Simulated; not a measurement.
# Band structure of GaN

A single layer of GaN with a hexagonal cell, flat; a = 3.212 Å in the plane. These bands were computed with PBE (a plane-wave cutoff of 420 eV and 12 × 12 × 1 k-points). Dots are the computed points. Zero is the top of the valence band.

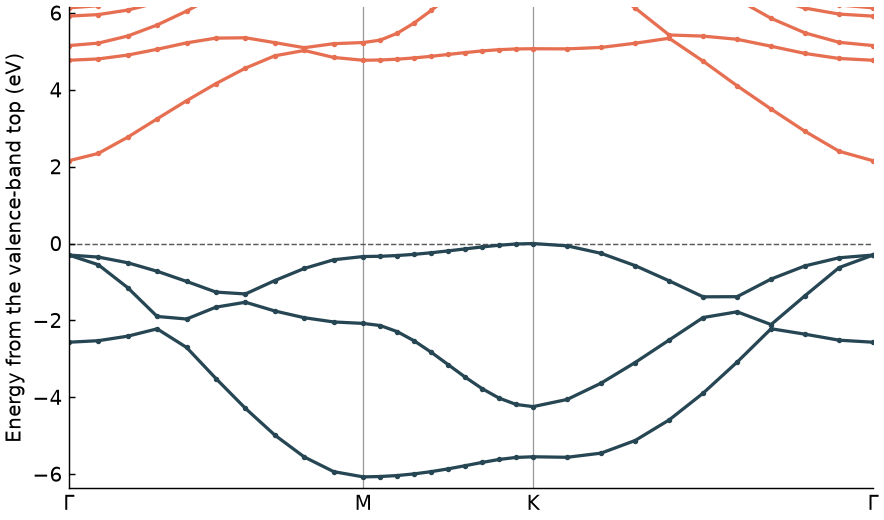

Along this path the valence-band top lies at K and the conduction-band bottom at Γ. The gap between them is 2.15 eV and indirect; the smallest vertical gap is 2.45 eV, at Γ. The uppermost set of filled bands, three in number, spans 6.1 eV on these lines. PBE as a rule gives too small a gap, so the measured one is probably larger.

| point | highest filled (eV) | lowest empty (eV) | difference (eV) |
| --- | --- | --- | --- |
| Γ | −0.30 | 2.15 | 2.45 |
| M | −0.34 | 4.77 | 5.11 |
| K | 0.00 | 5.07 | 5.07 |

Cost of the run (SCF and bands, PBE, GaN, 2 atoms, k-mesh 12×12×1, cutoff 420 eV): 14 s of wall time on 12 threads of Arm Neoverse V2, shared host.
